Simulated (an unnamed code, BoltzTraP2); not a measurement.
# Li3TeCl (invented, started as antiperovskite): band edges, effective masses and transport

Aim: where do the bands of Li3TeCl (invented, started as antiperovskite) have their extrema, how heavy are electrons and holes, and what Seebeck coefficient follows?

Calculated with the unnamed code; DFT PBEsol, scalar-relativistic, plane waves, PAW.

**1. The structure**

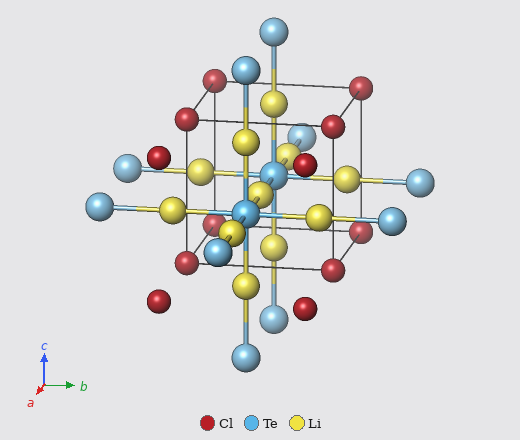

Start, viewed slightly off an axis; chlorine red, tellurium blue, lithium yellow. 2×1×1 cells are drawn. Some periodic images of atoms are drawn too.

**2. A first look on a coarse mesh**

A coarse mesh with broad smearing shows cheaply whether there is a gap and how far the cell is from rest. The later settings follow from it.

Input file input.yaml:

```yaml
crystal:
  lattice:
    - [5.94, 0.0, 0.0]
    - [0.0, 5.94, 0.0]
    - [0.0, 0.0, 5.94]
  atoms:
    - { symbol: Cl, position: [0.0, 0.0, 0.0] }
    - { symbol: Te, position: [0.5, 0.5, 0.5] }
    - { symbol: Li, position: [0.5, 0.5, 0.0] }
    - { symbol: Li, position: [0.5, 0.0, 0.5] }
    - { symbol: Li, position: [0.0, 0.5, 0.5] }
kpoints:
  mp_grid: { grid: [4, 4, 4] }
hamiltonian:
  xc: pbesol
scf:
  occupations: { method: gaussian, width: 0.1 }
output:
  forces: true
  stress: true
  eigenvalues: true
```

Launch:

```
dft run input.yaml --threads 4 --pin off --max-ram 9216MiB --backend cpu --events-out ev --progress --plain --runs-dir out
```

Numbers of over 12 decimals in the logs are rounded to 6 here.

Output:

```text
Engine: dft, x86_64-unknown-linux-gnu
Pseudopotentials: kind: paw
Pseudopotential: Cl, paw, valence charge 7, recommended cutoff 420 eV (normal), Cl.paw
Pseudopotential: Te, paw, valence charge 16, recommended cutoff 420 eV (normal), Te.paw
Pseudopotential: Li, paw, valence charge 3, recommended cutoff 420 eV (normal), Li.paw
Functional definition: PBEsol
  exchange = pbesol_x
  correlation = pbesol_c
Crystal: 5 atoms, lattice volume = 209.585 Å³
Basis set: ecut = 420 eV, 4067 PW (Γ), exchange–correlation on 80×80×80 points (8 copies of the dense FFT grid, shifted against one another)
Bands: 21, of which v1, the nominal top of the filled ones, is band 16 counted from 1 (15 counted from 0)
Symmetry: 48 space group operations
Space group: Pm-3m (ITA 221), of the structure as read, at distance tolerance 5.9e-5 Å
k-points: 10 of 64
Non-local potential: Cl, projectors of the file, l = 0: 2, l = 1: 2, l = 2: 2
Non-local potential: Te, projectors of the file, l = 0: 2, l = 1: 2, l = 2: 2, l = 3: 2
Non-local potential: Li, projectors of the file, l = 0: 3, l = 1: 2, l = 2: 1
PAW form: soft (Blöchl's): semilocal exchange-correlation on the pseudo side does not see the compensation charge
PAW frozen core: Cl, regenerated for the run's functional, and the local potential with it (the file was generated under x = pbe(κ = 0.804, μ = 0.219515), c = pbe(β = 0.066725))
PAW frozen core: Te, regenerated for the run's functional, and the local potential with it (the file was generated under x = pbe(κ = 0.804, μ = 0.219515), c = pbe(β = 0.066725))
PAW one-centre angular grid: Cl, 110 points (default); XC on 64 Gauss nodes
PAW one-centre angular grid: Te, 590 points (default); XC on 64 Gauss nodes
PAW one-centre angular grid: Li, 110 points (default); XC on 64 Gauss nodes
Initial density: superposition of atomic densities (neutral atoms: chi_scale 0, normalization atom), corrected by the library's trained network
Initial wavefunctions: pseudopotential atomic-orbital guess
Functional: x = pbesol(κ = 0.804, μ = 0.123457), c = pbesol(β = 0.046)
SCF iter   1: F=—  HF=-8575.078106 eV  |F-HF|=—  |Δ(HF+E_count)|=         —  Δρ=2.91e-3  dr2=2.90e-2  ethr=1.77e-3  ⟨swp⟩=6.7  Hψ=1087  notcnv=0
preconditioner: auto → Resta (q_TF=auto, 1.995 Å⁻¹)  ε∞=3.2  [insulator: Δε(μ)=2.434 eV  Ē_g=6.400 eV  σ=0.100 eV  W_gap=1.00  n_scr=26 (ndim 8)  ℏωp=9.6 eV  f_vac=0.141  D(μ)=0.00/eV (n_scr^D=0)  ε∞_Penn≈3.2]
SCF iter   2: F=—  HF=-8575.072881 eV  |F-HF|=—  |Δ(HF+E_count)|=   5.22e-3  Δρ=1.48e-3  dr2=5.54e-3  ethr=9.06e-5  ⟨swp⟩=2.0  Hψ=334  notcnv=0  defer=1
SCF iter   3: F=—  HF=-8575.074873 eV  |F-HF|=—  |Δ(HF+E_count)|=   1.99e-3  Δρ=4.23e-4  dr2=8.26e-4  ethr=1.73e-5  ⟨swp⟩=2.2  Hψ=282  notcnv=0
automatic band count: iteration 3 solves 20 bands in place of 21: the levels show a gap, and the empty bands left out lie too high to hold charge; the band table lists the bands solved (type scf.n_extra_bands for more)
SCF iter   4: F=—  HF=-8575.075775 eV  |F-HF|=—  |Δ(HF+E_count)|=   9.01e-4  Δρ=1.45e-4  dr2=1.03e-4  ethr=2.58e-6  ⟨swp⟩=2.0  Hψ=261  notcnv=0
SCF iter   5: F=—  HF=-8575.075983 eV  |F-HF|=—  |Δ(HF+E_count)|=   2.08e-4  Δρ=3.18e-5  dr2=3.56e-6  ethr=3.23e-7  ⟨swp⟩=2.0  Hψ=268  notcnv=0
SCF iter   6: F=—  HF=-8575.076082 eV  |F-HF|=—  |Δ(HF+E_count)|=   9.98e-5  Δρ=8.67e-6  dr2=2.03e-7  ethr=1.11e-8  ⟨swp⟩=2.0  Hψ=360  notcnv=0
SCF iter   7: F=-8575.076083 eV  HF=-8575.076083 eV  |F-HF|=2.97e-8  |Δ(HF+E_count)|=   4.45e-7  Δρ=2.60e-6  dr2=3.10e-8  ethr=3.13e-10  ⟨swp⟩=7.8  Hψ=983  notcnv=0
SCF 1 converged in 7 iterations: F = -8575.076083 eV  dr2 = 3.10e-8
  greatest PAW one-centre occupation: 0.999 electrons in one spin orbital (limit 2), on the Li atom at site 3 (counted from 0), in its partial waves of l = 0
SCF converged after 7 iterations
Free energy (F): -8575.076083 eV
Harris-Foulkes:  -8575.076083 eV  (|F-HF|=2.97e-8)
Internal energy: -8575.076083 eV  (E = F + TS)
E sigma→0 (E₀):  -8575.076083 eV
Fermi energy:    0.090811 eV
--- Per-component energies (eV) ---
  E_band       = -702.705531
  E_kinetic    = 398.996822
  E_local      = -3017.907301  (includes V_loc(G=0)·N_el)
  E_nonlocal   = -378.615930
  E_hartree    = 1485.239088
  E_xc         = -257.157760
  E_vxc        = -261.470581  (∫ρ·V_xc dr)
  E_paw        = -5286.001859  (= ΣΔE_a)
  E_vpaw       = -414.181994  (= ΣTr[D̂ρ^β])
  E_aug_tail   = -0.000058  (compensation charges beyond the density's cutoff)
  E_ewald      = -1520.082333
  E_core_change = 0.453247  (= ΣΔE_core)
  E_smearing   = -0.000000  (= −TS)
  E_closure    = -0.000000  (closes the sum)
  Σ components = -8575.076083   (vs F -8575.076083, Δ=0.00e0)
--- Forces (eV/Å), atoms counted from 1 ---
  atom   1  Cl    -0.00000000    -0.00000000     0.00000000
  atom   2  Te     0.00000000    -0.00000000    -0.00000000
  atom   3  Li     0.00000000     0.00000000    -0.00000000
  atom   4  Li     0.00000000    -0.00000000     0.00000000
  atom   5  Li     0.00000000     0.00000000     0.00000000
  max |Σ_I F_I| component: 4.79e-29 eV/Å
--- Stress (GPa, compression-positive) ---
       -3.408181       0.000000       0.000000
        0.000000      -3.408181       0.000000
        0.000000       0.000000      -3.408181
  P = ⅓ Tr σ = -3.4082 GPa (-34.082 kbar)
--- Band table (eV; the first three rows and the last of 10) ---
  k-point 0: bands = [... 12 lower, -1.8974, -1.2153, -1.2153, -1.2153, 1.3417, 3.3115, 3.3115, 5.5726]
  k-point 1: bands = [... 12 lower, -1.8271, -1.3729, -1.2669, -1.2669, 1.8743, 3.4955, 3.5159, 4.7783]
  k-point 2: bands = [... 12 lower, -1.7358, -1.5022, -1.3397, -1.3397, 2.6107, 3.4732, 3.8467, 4.3543]
  k-point 9: bands = [... 12 lower, -1.8132, -1.4777, -1.4777, -1.4777, 3.0428, 3.0428, 3.0428, 5.2989]
```

Run time: 0.43 s. Hardware: 4 threads of AMD EPYC 9R45, shared host; peak memory 0.54 GiB; 1.3 s of CPU time.

Reading the cycles: dr2 is the Hartree energy of the density residual (eV), the measure of convergence; HF is the Harris–Foulkes estimate of the energy, which meets the free energy F at convergence.

This step gave:

| Property | Result |
| --- | --- |
| free energy | -8575.0761 eV |
| pressure | -3.408 GPa |
| energy per atom | -1715.0152 eV |
| volume per atom | 41.92 Å³ |
| VBM k | 0, -0.5, -0.5 |
| CBM k | 0, 0, 0 |
| gap on the ground-state mesh | 2.509 eV |
| direct gap on the ground-state mesh | 2.557 eV |

The cell starts stretched (-3.4 GPa), and the mesh shows a gap of 2.51 eV.

**3. Relaxing the structure, k-mesh 4×4×4**

Band edges move by tens of meV for each per cent of volume, so cell and ions are relaxed before anything is read from the bands.

Edit input.yaml of step 2 so:

```diff
@@ -16,3 +16,3 @@
 scf:
-  occupations: { method: gaussian, width: 0.1 }
+  occupations: { method: gaussian, width: 0.02 }
 output:
@@ -21 +21,6 @@
   eigenvalues: true
+relax:
+  adjacent_minimum: "off"
+  f_tol: 0.005
+  max_steps: 80
+  cell: { stress_tol: 0.05 }
```

Output:

```text
[...]
Crystal: 5 atoms, lattice volume = 209.585 Å³
Basis set: ecut = 420 eV, 4067 PW (Γ), exchange–correlation on 80×80×80 points (8 copies of the dense FFT grid, shifted against one another)
Bands: 21, of which v1, the nominal top of the filled ones, is band 16 counted from 1 (15 counted from 0)
Symmetry: 48 space group operations
[...]
k-points: 10 of 64
[...]
SCF iter   1: F=—  HF=-8575.077830 eV  |F-HF|=—  |Δ(HF+E_count)|=         —  Δρ=2.91e-3  dr2=2.92e-2  ethr=1.77e-3  ⟨swp⟩=7.6  Hψ=1142  notcnv=0
[...]
SCF iter   7: F=-8575.076083 eV  HF=-8575.076083 eV  |F-HF|=5.47e-8  |Δ(HF+E_count)|=   4.23e-7  Δρ=3.88e-6  dr2=6.70e-8  ethr=3.13e-10  ⟨swp⟩=9.7  Hψ=1054  notcnv=0
SCF 1 converged in 7 iterations: F = -8575.076083 eV  dr2 = 6.70e-8
[...]
relax step   1: F+E_penalty+E_count = -8575.07608278 eV  Δ(F+E_penalty+E_count) = +0.000e0 eV  max|allowed force component| = 1.166e-29 eV/Å  Δτ_max = 0.0000 Å  P = -3.408 GPa  Ω = 209.585 Å³  (7 SCF iters, dr2 threshold 1.00e-7 eV, accepted)
Crystal: 5 atoms, lattice volume = 180.403 Å³
Basis set: ecut = 420 eV, 3575 PW (Γ), exchange–correlation on 80×80×80 points (8 copies of the dense FFT grid, shifted against one another)
[...]
iter 1 solved again at ethr=5.67e-4 eV; its pass at ethr=3.10e-3 eV (dr2=1.81e-1 eV) is discarded
[...]
SCF iter   7: F=-8575.670160 eV  HF=-8575.670160 eV  |F-HF|=2.66e-7  |Δ(HF+E_count)|=   4.11e-6  Δρ=5.33e-6  dr2=6.78e-8  ethr=1.56e-9  ⟨swp⟩=9.7  Hψ=1021  notcnv=0
SCF 2 converged in 7 iterations: F = -8575.670160 eV  dr2 = 6.78e-8
relax step   2: F+E_penalty+E_count = -8575.67016033 eV  Δ(F+E_penalty+E_count) = -5.941e-1 eV  max|allowed force component| = 6.242e-30 eV/Å  Δτ_max = 0.0000 Å  P = -3.010 GPa  Ω = 180.403 Å³  energy of the carried Pulay correction = +8.246e-4 eV  (7 SCF iters, dr2 threshold 5.00e-7 eV, accepted)
Crystal: 5 atoms, lattice volume = 154.064 Å³
Basis set: ecut = 420 eV, 2969 PW (Γ), exchange–correlation on 80×80×80 points (8 copies of the dense FFT grid, shifted against one another)
[...]
SCF iter   7: F=-8576.086624 eV  HF=-8576.086624 eV  |F-HF|=2.56e-7  |Δ(HF+E_count)|=   2.23e-6  Δρ=6.07e-6  dr2=8.60e-8  ethr=1.56e-9  ⟨swp⟩=10.0  Hψ=1037  notcnv=0
SCF 3 converged in 7 iterations: F = -8576.086624 eV  dr2 = 8.60e-8
[...]
relax step   3: F+E_penalty+E_count = -8576.08662390 eV  Δ(F+E_penalty+E_count) = -4.165e-1 eV  max|allowed force component| = 5.466e-30 eV/Å  Δτ_max = 0.0000 Å  P = -1.856 GPa  Ω = 154.064 Å³  energy of the carried Pulay correction = +1.683e-3 eV  (7 SCF iters, dr2 threshold 5.00e-7 eV, accepted)
[...]
relax step   4: F+E_penalty+E_count = -8576.19705021 eV  Δ(F+E_penalty+E_count) = -1.104e-1 eV  max|allowed force component| = 3.366e-29 eV/Å  Δτ_max = 0.0000 Å  P = +0.743 GPa  Ω = 130.422 Å³  energy of the carried Pulay correction = +2.567e-3 eV  (6 SCF iters, dr2 threshold 5.00e-7 eV, accepted)
[...]
relax step   5: F+E_penalty+E_count = -8576.20743201 eV  Δ(F+E_penalty+E_count) = -1.038e-2 eV  max|allowed force component| = 2.354e-29 eV/Å  Δτ_max = 0.0000 Å  P = -0.141 GPa  Ω = 136.404 Å³  energy of the carried Pulay correction = +2.332e-3 eV  (6 SCF iters, dr2 threshold 5.00e-7 eV, accepted)
[...]
relax step   6: F+E_penalty+E_count = -8576.20793030 eV  Δ(F+E_penalty+E_count) = -4.983e-4 eV  max|allowed force component| = 2.411e-29 eV/Å  Δτ_max = 0.0000 Å  P = -0.012 GPa  Ω = 135.441 Å³  energy of the carried Pulay correction = +2.369e-3 eV  (5 SCF iters, dr2 threshold 4.98e-8 eV, accepted)
Basis set: ecut = 420 eV, 2601 PW (Γ), exchange–correlation on 72×72×72 points (8 copies of the dense FFT grid, shifted against one another)
[...]
SCF iter   6: F=-8576.206635 eV  HF=-8576.206635 eV  |F-HF|=1.46e-11  |Δ(HF+E_count)|=  4.18e-11  Δρ=6.87e-8  dr2=9.54e-12  ethr=1.00e-12  ⟨swp⟩=5.0  Hψ=695  notcnv=0
SCF 7 converged in 6 iterations: F = -8576.206635 eV  dr2 = 9.54e-12
relax step   7: F+E_penalty+E_count = -8576.20663476 eV  Δ(F+E_penalty+E_count) = +1.296e-3 eV  max|allowed force component| = 4.854e-29 eV/Å  Δτ_max = 0.0000 Å  P = -0.016 GPa  Ω = 135.441 Å³  stress off target by 1.64e-2 GPa  SCF on the basis re-selected at this cell (its energy is not comparable with the rows above)  (6 SCF iters)
basis re-selected at this cell: Δ(F+E_penalty+E_count) = +1.296e-3 eV, ΔP = -0.005 GPa vs the last step (what re-selecting the basis moved, of the pressure what is left beyond the Pulay correction that the steps carried, after the strain that the cell walked since its last selection, with what the two solves' SCF thresholds leave and, on support functions, any second-order correction that the steps lacked; it is no measure of the basis error at this ecutwfc). The dense FFT grid was sized anew with the basis: this SCF ran on 36×36×36 points, the steps before it on 40×40×40, so part of this shift can come from that change (see relax.cell in the input reference). [rest of the remark cut]
SCF converged after 6 iterations
Free energy (F): -8576.206635 eV
[...]
Internal energy: -8576.206635 eV  (E = F + TS)
E sigma→0 (E₀):  -8576.206635 eV
Fermi energy:    2.436681 eV
[...]
--- Stress (GPa, compression-positive) ---
       -0.016365       0.000000      -0.000000
        0.000000      -0.016365      -0.000000
       -0.000000      -0.000000      -0.016365
  P = ⅓ Tr σ = -0.0164 GPa (-0.164 kbar)
--- Band table (eV; the first three rows and the last of 10) ---
  k-point 0: bands = [... 12 lower, -0.5746, 0.5408, 0.5408, 0.5408, 4.1154, 6.0613, 6.0613, 9.0730, ... 1 higher]
  k-point 1: bands = [... 12 lower, -0.4115, 0.1854, 0.3966, 0.3966, 4.9437, 6.2809, 6.4610, 7.5589, ... 1 higher]
  k-point 2: bands = [... 12 lower, -0.0896, -0.0896, 0.0908, 0.0908, 6.1313, 6.6624, 6.7363, 7.0388, ... 1 higher]
  k-point 9: bands = [... 12 lower, -0.2535, -0.0650, -0.0650, -0.0650, 5.4924, 5.4924, 5.4924, 8.6905, ... 1 higher]
--- Relaxed structure (6 steps of the walk, 6 accepted, 1 SCFs on fresh bases) ---
  F+E_penalty+E_count = -8576.20663476 eV   max|allowed force component| = 4.854e-29 eV/Å   (the final SCF, on the basis selected at the relaxed cell)
  cell:  # Å, volume = 135.4415 Å³
    - [5.135514, 0, 0]
    - [0, 5.135514, 0]
    - [0, 0, 5.135514]
  atoms:
    - { symbol: Cl, position: [0, 0, 0] }
    - { symbol: Te, position: [0.500000, 0.500000, 0.500000] }
    - { symbol: Li, position: [0.500000, 0.500000, 0] }
    - { symbol: Li, position: [0.500000, 0, 0.500000] }
    - { symbol: Li, position: [0, 0.500000, 0.500000] }
```

Wall time 2.6 s (4 threads); peak memory 0.57 GiB.

Relaxation path:

```tsv
step	energy less that of the first step (eV)	largest force component (eV/Å)	pressure (GPa)	volume (Å³)
1	0.0000	0.0000	-3.41	209.58
2	-0.5941	0.0000	-3.01	180.40
3	-1.0105	0.0000	-1.86	154.06
4	-1.1210	0.0000	0.74	130.42
5	-1.1313	0.0000	-0.14	136.40
6	-1.1318	0.0000	-0.01	135.44
7*	-1.1306	0.0000	-0.02	135.44
```

Relaxation steps marked * repeat the geometry before them on a plane-wave basis chosen anew for their cell, so energy and pressure can jump there.

The run keeps the 48 symmetry operations that it works with, so distortions that break them were not tested.

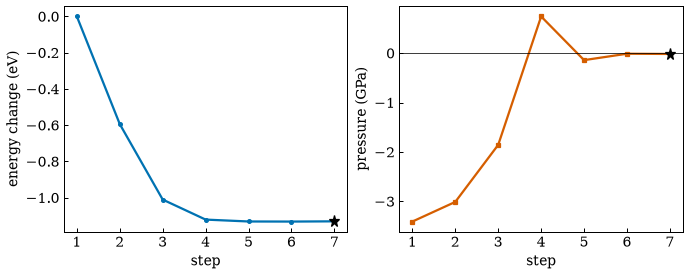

Energy and pressure along the relaxation. Stars mark steps on a basis chosen anew.

```tsv
cell as run	before	after	change
a (Å)	5.940	5.136	-13.5 %
b (Å)	5.940	5.136	-13.5 %
c (Å)	5.940	5.136	-13.5 %
volume (Å³/atom)	41.92	27.09	-35.4 %
```

The relaxed structure:

```xyz
5
Lattice="5.1355 0.0000 0.0000 0.0000 5.1355 0.0000 0.0000 0.0000 5.1355" Properties=species:S:1:pos:R:3 pbc="T T T"
Cl    0.0000    0.0000    0.0000
Te    2.5678    2.5678    2.5678
Li    2.5678    2.5678    0.0000
Li    2.5678    0.0000    2.5678
Li    0.0000    2.5678    2.5678
```

This step gave:

```
free energy                         : -8576.2066 eV
pressure                            : -0.01636 GPa
energy per atom                     : -1715.2413 eV
volume per atom                     : 27.09 Å³
gap on the ground-state mesh        : 3.358 eV
direct gap on the ground-state mesh : 3.466 eV
```

The relaxation ends with a pressure of -0.02 GPa.

**4. Relaxation, k-mesh 6×6×6**

This relaxation starts from the cell in which the run before ended, with a plane-wave basis chosen for that cell.

Edit input.yaml of step 3 so:

```diff
@@ -2,5 +2,5 @@
   lattice:
-    - [5.94, 0.0, 0.0]
-    - [0.0, 5.94, 0.0]
-    - [0.0, 0.0, 5.94]
+    - [5.135513787, 0.0, 0.0]
+    - [0.0, 5.135513787, 0.0]
+    - [0.0, 0.0, 5.135513787]
   atoms:
@@ -12,3 +12,3 @@
 kpoints:
-  mp_grid: { grid: [4, 4, 4] }
+  mp_grid: { grid: [6, 6, 6] }
 hamiltonian:
```

Output:

```text
[...]
Crystal: 5 atoms, lattice volume = 135.441 Å³
Basis set: ecut = 420 eV, 2601 PW (Γ), exchange–correlation on 72×72×72 points (8 copies of the dense FFT grid, shifted against one another)
Bands: 21, of which v1, the nominal top of the filled ones, is band 16 counted from 1 (15 counted from 0)
Symmetry: 48 space group operations
[...]
k-points: 20 of 216
[...]
cell:  # Å, volume = 135.4415 Å³
    - [5.135513787, 0.0, 0.0]
    - [0.0, 5.135513787, 0.0]
    - [0.0, 0.0, 5.135513787]
  atoms:
    - { symbol: Cl, position: [0.0, 0.0, 0.0] }
    - { symbol: Te, position: [0.500000, 0.500000, 0.500000] }
    - { symbol: Li, position: [0.500000, 0.500000, 0.0] }
    - { symbol: Li, position: [0.500000, 0.0, 0.500000] }
    - { symbol: Li, position: [0.0, 0.500000, 0.500000] }
[key lines of the parts left out:]
SCF converged after 5 iterations
Free energy (F): -8576.206744 eV
Fermi energy:    2.436587 eV
P = ⅓ Tr σ = -0.0169 GPa (-0.169 kbar)
```

Wall time 0.91 s (4 threads); peak memory 0.53 GiB.

Little changed from the start: no atom moved by 0.005 Å and no cell edge by 0.1 %.

This step gave:

```yaml
free_energy: -8576.2067 eV
pressure: -0.01694 GPa
```

**5. Tight relaxation**

The runs that follow take small differences, which need a base closer to rest than an ordinary relaxation gives.

Edit input.yaml of step 4 so:

```diff
@@ -16,3 +16,3 @@
 scf:
-  occupations: { method: gaussian, width: 0.02 }
+  occupations: { method: fixed }
 output:
@@ -23,4 +23,4 @@
   adjacent_minimum: "off"
-  f_tol: 0.005
-  max_steps: 80
-  cell: { stress_tol: 0.05 }
+  f_tol: 0.001
+  max_steps: 60
+  cell: { stress_tol: 0.01 }
```

Output:

```text
[...]
Crystal: 5 atoms, lattice volume = 135.441 Å³
Basis set: ecut = 420 eV, 2601 PW (Γ), exchange–correlation on 72×72×72 points (8 copies of the dense FFT grid, shifted against one another)
Bands: 21, of which v1, the nominal top of the filled ones, is band 16 counted from 1 (15 counted from 0)
Symmetry: 48 space group operations
[...]
k-points: 20 of 216
[...]
--- Relaxed structure (2 steps of the walk, 2 accepted, 1 SCFs on fresh bases) ---
[...]
cell:  # Å, volume = 135.3491 Å³
    - [5.134346, 0, 0]
    - [0, 5.134346, 0.0]
    - [0, 0.0, 5.134346]
  atoms:
    - { symbol: Cl, position: [0, 0, 0] }
    - { symbol: Te, position: [0.5, 0.5, 0.5] }
    - { symbol: Li, position: [0.5, 0.5, 0] }
    - { symbol: Li, position: [0.5, 0, 0.5] }
    - { symbol: Li, position: [0, 0.5, 0.5] }
[key lines of the parts left out:]
SCF converged after 4 iterations
Free energy (F): -8576.206744 eV
Fermi energy:    0.761745 eV
P = ⅓ Tr σ = -0.0043 GPa (-0.043 kbar)
```

Wall time 1.2 s (4 threads); peak memory 0.53 GiB; 4 s of CPU time.

Little changed from the start: no atom moved by 0.005 Å and no cell edge by 0.1 %.

This step gave:

```
pressure                     : -0.004253 GPa
volume per atom              : 27.07 Å³
gap on the ground-state mesh : 3.359 eV
```

(Part 1 of 3 ends here.)

[Launcher and loader lines and one remark on files are left out of these logs.]

[Logs are printed without paths, hosts, clocks, repeated set-up lines and the standing remarks that a program may print on its own settings, such as how far it seeks lower states.]

[Hosts, paths, dates, database ids (printed as entryN), source tags and the programs' standing remarks are cut or masked in the printed files.]
